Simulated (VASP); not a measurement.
**Single-point calculation, with input and output: PbSe**

The run: single-point calculation of PbSe (R-3m, 2 atoms in the cell). Method and program: DFT, plane waves, PAW, settings varied from a PBE run (VASP 6.6.1).

The structure was built on a prototype by a generator. The geometry comes from this level: r2SCAN (a point of a series of strains).

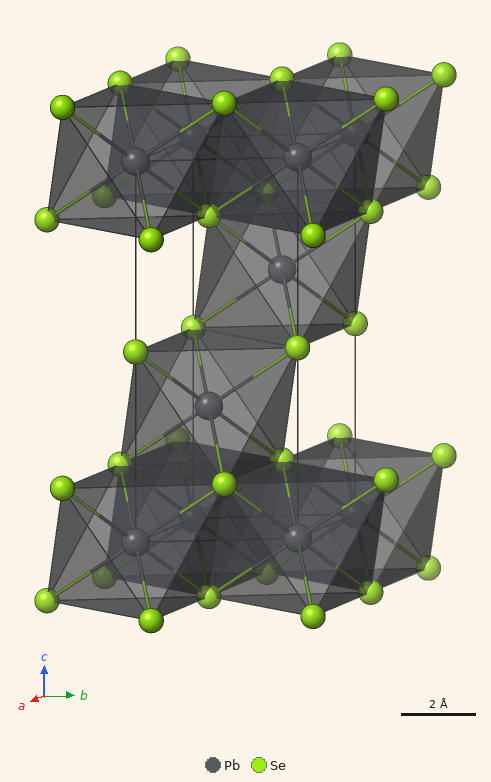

Figure 1. The structure as given in the input (polyhedral view of the cell 3 times as large as that of the calculation, set on its symmetry axes, seen slightly off an axis; polyhedra are completed across the faces of the cell).

INCAR:
```
ENCUT = 520.000000
EDIFF = 1.00e-07
GGA = PE
PREC = Accurate
IBRION = -1
ISIF = 2
NBANDS = 17
NSW = 0
LASPH = .TRUE.
LCHARG = .FALSE.
LWAVE = .FALSE.
LREAL = .FALSE.
NELECT = 19.9
NELMDL = -8
ISMEAR = -1
SIGMA = 0.01
NELM = 97
```

KPOINTS:
```
KPOINTS created by Atomic Simulation Environment
0
Gamma
8 8 8
0 0 0
```

POSCAR:
```
Pb Se
 1.0000000000000000
    -0.0844822184000000    3.0659940456000001    3.0659940456000001
     3.0659940456000001   -0.0844822184000000    3.0659940456000001
     3.0659940456000001    3.0659940456000001   -0.0844822184000000
 Pb  Se
   1   1
Cartesian
  0.0000000000000000  0.0000000000000000  0.0000000000000000
  3.0237529364000002  3.0237529364000002  3.0237529364000002
```

Run on 1 CPU thread, shared host.

Run as:
```bash
mpirun -np 1 vasp_std
```

OSZICAR:
```
N       E                     dE             d eps       ncg     rms          rms(c)
DAV:   1     0.155056750621E+03    0.15506E+03   -0.88647E+03  2218   0.111E+03
DAV:   2     0.283062839793E+01   -0.15223E+03   -0.14730E+03  2337   0.305E+02
DAV:   3    -0.859878575812E+01   -0.11429E+02   -0.11330E+02  2816   0.892E+01
DAV:   4    -0.888039388222E+01   -0.28161E+00   -0.28096E+00  2746   0.155E+01
DAV:   5    -0.888940842279E+01   -0.90145E-02   -0.90137E-02  3024   0.271E+00
DAV:   6    -0.888989180404E+01   -0.48338E-03   -0.48338E-03  3119   0.528E-01
DAV:   7    -0.888989818928E+01   -0.63852E-05   -0.63855E-05  3120   0.536E-02
DAV:   8    -0.888989828135E+01   -0.92074E-07   -0.91823E-07  2903   0.701E-03    0.261E+00
DAV:   9    -0.861069628489E+01    0.27920E+00   -0.68181E-01  3265   0.594E+00    0.143E+00
DAV:  10    -0.860552647477E+01    0.51698E-02   -0.11550E-01  2540   0.161E+00    0.788E-01
DAV:  11    -0.860901595262E+01   -0.34895E-02   -0.13847E-02  2648   0.126E+00    0.163E-01
DAV:  12    -0.860854231088E+01    0.47364E-03   -0.34476E-03  3424   0.532E-01    0.574E-02
DAV:  13    -0.860859214185E+01   -0.49831E-04   -0.34163E-04  2517   0.102E-01    0.138E-02
DAV:  14    -0.860860285983E+01   -0.10718E-04   -0.43113E-05  2965   0.665E-02    0.125E-02
DAV:  15    -0.860860208076E+01    0.77908E-06   -0.27493E-06  2475   0.821E-03    0.174E-03
DAV:  16    -0.860860204804E+01    0.32719E-07   -0.26680E-07  2885   0.551E-03
   1 F= -.86086020E+01 E0= -.86083190E+01  d E =-.566114E-03
```

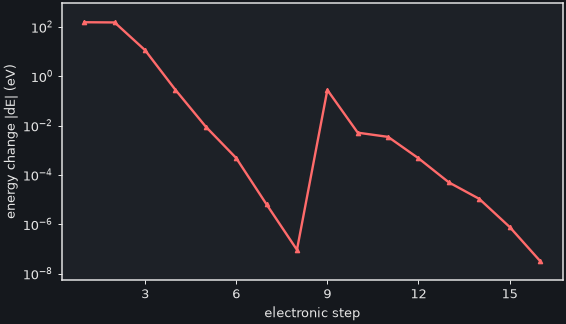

Figure 2. Convergence of the self-consistent field: energy change |dE| against the electronic step. It takes 16 electronic steps.

Parts of OUTCAR:
```
k-points           NKPTS =     65   k-points in BZ     NKDIM =     65   number of bands    NBANDS=     17

   NELECT =      19.9000    total number of electrons

   dimension x,y,z NGX =    32 NGY =   32 NGZ =   32
   dimension x,y,z NGXF=    64 NGYF=   64 NGZF=   64

  energy-cutoff  :      520.00
  volume of cell :       60.02
      direct lattice vectors                 reciprocal lattice vectors
    -0.084482218  3.065994046  3.065994046    -0.156489076  0.160923251  0.160923251
     3.065994046 -0.084482218  3.065994046     0.160923251 -0.156489076  0.160923251
     3.065994046  3.065994046 -0.084482218     0.160923251  0.160923251 -0.156489076

 k-points in reciprocal lattice and weights: KPOINTS created by Atomic Simulation Env
   0.00000000  0.00000000  0.00000000       0.002
   0.12500000  0.00000000 -0.00000000       0.012
   0.25000000  0.00000000 -0.00000000       0.012
   0.37500000  0.00000000  0.00000000       0.012
   0.50000000  0.00000000 -0.00000000       0.006
   0.12500000  0.12500000  0.00000000       0.012
   0.25000000  0.12500000 -0.00000000       0.023
   0.37500000  0.12500000  0.00000000       0.023
   0.50000000  0.12500000 -0.00000000       0.023
  -0.37500000  0.12500000 -0.00000000       0.023
  -0.25000000  0.12500000  0.00000000       0.023
  -0.12500000  0.12500000  0.00000000       0.012
   0.25000000  0.25000000  0.00000000       0.012
   0.37500000  0.25000000  0.00000000       0.023
   0.50000000  0.25000000 -0.00000000       0.023
  -0.37500000  0.25000000 -0.00000000       0.023
  -0.25000000  0.25000000  0.00000000       0.012
   0.37500000  0.37500000  0.00000000       0.012
   0.50000000  0.37500000  0.00000000       0.023
  -0.37500000  0.37500000  0.00000000       0.012
   0.50000000  0.50000000  0.00000000       0.006
   0.12500000  0.12500000  0.12500000       0.004
   0.25000000  0.12500000  0.12500000       0.012
   0.37500000  0.12500000  0.12500000       0.012
   0.50000000  0.12500000  0.12500000       0.012
  -0.37500000  0.12500000  0.12500000       0.012
  -0.25000000  0.12500000  0.12500000       0.012
  -0.12500000  0.12500000  0.12500000       0.012
   0.25000000  0.25000000  0.12500000       0.012
   0.37500000  0.25000000  0.12500000       0.023
   0.50000000  0.25000000  0.12500000       0.023
  -0.37500000  0.25000000  0.12500000       0.023
  -0.25000000  0.25000000  0.12500000       0.023
  -0.12500000  0.25000000  0.12500000       0.023
   0.37500000  0.37500000  0.12500000       0.012
   0.50000000  0.37500000  0.12500000       0.023
  -0.37500000  0.37500000  0.12500000       0.023
  -0.25000000  0.37500000  0.12500000       0.023
  -0.12500000  0.37500000  0.12500000       0.023
   0.50000000  0.50000000  0.12500000       0.012
  -0.37500000  0.50000000  0.12500000       0.023
  -0.25000000  0.50000000  0.12500000       0.023
  -0.12500000  0.50000000  0.12500000       0.012
  -0.37500000 -0.37500000  0.12500000       0.012
  -0.25000000 -0.37500000  0.12500000       0.023
  -0.25000000 -0.25000000  0.12500000       0.012
   0.25000000  0.25000000  0.25000000       0.004
   0.37500000  0.25000000  0.25000000       0.012
   0.50000000  0.25000000  0.25000000       0.012
  -0.37500000  0.25000000  0.25000000       0.012
  -0.25000000  0.25000000  0.25000000       0.012
   0.37500000  0.37500000  0.25000000       0.012
   0.50000000  0.37500000  0.25000000       0.023
  -0.37500000  0.37500000  0.25000000       0.023
  -0.25000000  0.37500000  0.25000000       0.023
   0.50000000  0.50000000  0.25000000       0.012
  -0.37500000  0.50000000  0.25000000       0.023
  -0.25000000  0.50000000  0.25000000       0.012
  -0.37500000 -0.37500000  0.25000000       0.012
   0.37500000  0.37500000  0.37500000       0.004
   0.50000000  0.37500000  0.37500000       0.012
  -0.37500000  0.37500000  0.37500000       0.012
   0.50000000  0.50000000  0.37500000       0.012
  -0.37500000  0.50000000  0.37500000       0.012
   0.50000000  0.50000000  0.50000000       0.002

 E-fermi :   4.0730

 k-point     1 :       0.0000    0.0000    0.0000
  band No.  band energies     occupation
      1     -12.2663      2.00000
      2     -12.2663      2.00000
      3     -12.2649      2.00000
      4     -12.2506      2.00000
      5     -12.2506      2.00000
      6      -8.7192      2.00000
      7      -1.8757      2.00000
      8       2.7238      2.00000
      9       2.7238      2.00000
     10       3.0351      2.00000
     11       9.0910      0.00000
     12       9.1732      0.00000
     13       9.1732      0.00000
     14      10.9980      0.00000
     15      10.9980      0.00000
     16      11.5401      0.00000
     17      12.7068      0.00000

 k-point     2 :       0.1250    0.0000   -0.0000
  band No.  band energies     occupation
      1     -12.2681      2.00000
      2     -12.2663      2.00000
      3     -12.2613      2.00000
      4     -12.2518      2.00000
      5     -12.2483      2.00000
      6      -8.6133      2.00000
      7      -2.2160      2.00000
      8       2.7716      2.00000
      9       2.9477      2.00000
     10       3.0837      2.00000
     11       8.1584      0.00000
     12       8.5465      0.00000
     13       8.5538      0.00000
     14      10.9810      0.00000
     15      11.3056      0.00000
     16      11.7985      0.00000
     17      13.7413      0.00000

 k-point     3 :       0.2500    0.0000   -0.0000
  band No.  band energies     occupation
      1     -12.2741      2.00000
      2     -12.2690      2.00000
      3     -12.2542      2.00000
      4     -12.2508      2.00000
      5     -12.2413      2.00000
      6      -8.3249      2.00000
      7      -2.9809      2.00000
      8       2.9073      2.00000
      9       3.1196      2.00000
     10       3.5176      2.00000
     11       6.7471      0.00000
     12       7.4959      0.00000
     13       7.5645      0.00000
     14      11.1846      0.00000
     15      12.0981      0.00000
     16      12.6394      0.00000
     17      15.4951      0.00000

 k-point     4 :       0.3750    0.0000    0.0000
  band No.  band energies     occupation
      1     -12.2808      2.00000
      2     -12.2731      2.00000
      3     -12.2546      2.00000
      4     -12.2409      2.00000
      5     -12.2336      2.00000
      6      -7.9676      2.00000
      7      -3.7356      2.00000
      8       3.0840      2.00000
      9       3.2369      2.00000
     10       4.0751      0.89950
     11       5.6254      0.00000
     12       6.6570      0.00000
     13       6.7909      0.00000
     14      12.0387      0.00000
     15      13.2961      0.00000
     16      13.8966      0.00000
     17      15.7047      0.00000

 k-point     5 :       0.5000    0.0000   -0.0000
  band No.  band energies     occupation
      1     -12.2837      2.00000
      2     -12.2751      2.00000
      3     -12.2547      2.00000
      4     -12.2367      2.00000
      5     -12.2303      2.00000
      6      -7.7867      2.00000
      7      -4.0652      2.00000
      8       3.1758      2.00000
      9       3.2987      2.00000
     10       4.5177      0.00000
     11       4.9868      0.00000
     12       6.3317      0.00000
     13       6.4950      0.00000
     14      13.0208      0.00000
     15      14.2560      0.00000
     16      14.3642      0.00000
     17      15.3239      0.00000

 [... the levels of 59 k-points are left out ...]

 k-point    65 :       0.5000    0.5000    0.5000
  band No.  band energies     occupation
      1     -12.2739      2.00000
      2     -12.2739      2.00000
      3     -12.2643      2.00000
      4     -12.2321      2.00000
      5     -12.2321      2.00000
      6      -7.7326      2.00000
      7      -3.9015      2.00000
      8       3.0933      2.00000
      9       3.0933      2.00000
     10       4.3157      0.00000
     11       4.7686      0.00000
     12       6.1316      0.00000
     13       6.1316      0.00000
     14      13.1370      0.00000
     15      14.8225      0.00000
     16      14.8706      0.00000
     17      14.8706      0.00000

  Total       -1.1332065     -1.1332065     -1.1332065      0.1208274      0.1208274      0.1208274
  in kB      -30.2475987    -30.2475987    -30.2475987      3.2251308      3.2251308      3.2251308
  external PRESSURE =     -30.2475987 kB  Pullay stress =       0.0000000 kB

 POSITION                                       TOTAL-FORCE (eV/Angst)
 -----------------------------------------------------------------------------------
      0.00000      0.00000      0.00000        -0.000000     -0.000000     -0.000000
      3.02375      3.02375      3.02375         0.000000      0.000000      0.000000
 -----------------------------------------------------------------------------------
    total drift:                                0.000000     -0.000000     -0.000000

  FREE ENERGIE OF THE ION-ELECTRON SYSTEM (eV)
  ---------------------------------------------------
  free  energy   TOTEN  =        -8.6086020480 eV

  energy  without entropy=       -8.6080359336  energy(sigma->0) =       -8.60831899
```

Key numbers:

```tsv
quantity	value
outcome	converged
space group (tolerance 0.01 Å)	R-3m (166)
electrons treated	19.900
free energy	−8.6086 eV
Fermi energy	4.073 eV
pressure	−3.02 GPa
largest force (length of the vector)	under 0.001 eV/Å
wall time	40 s
peak memory	0.21 GiB
```

Remarks:

Settings chosen away from the usual ones: NELECT changed by -0.1 from the neutral count; NELMDL = -8; ISMEAR = -1; SIGMA = 0.01; NELM = 97. These settings are looser than, or depart from, a standard set-up, so the numbers are not reference values for this system. Spin–orbit coupling is left out, which matters for Pb.

Hardware used: one MPI rank of Intel Xeon Platinum 8488C. The machine was shared with other jobs.
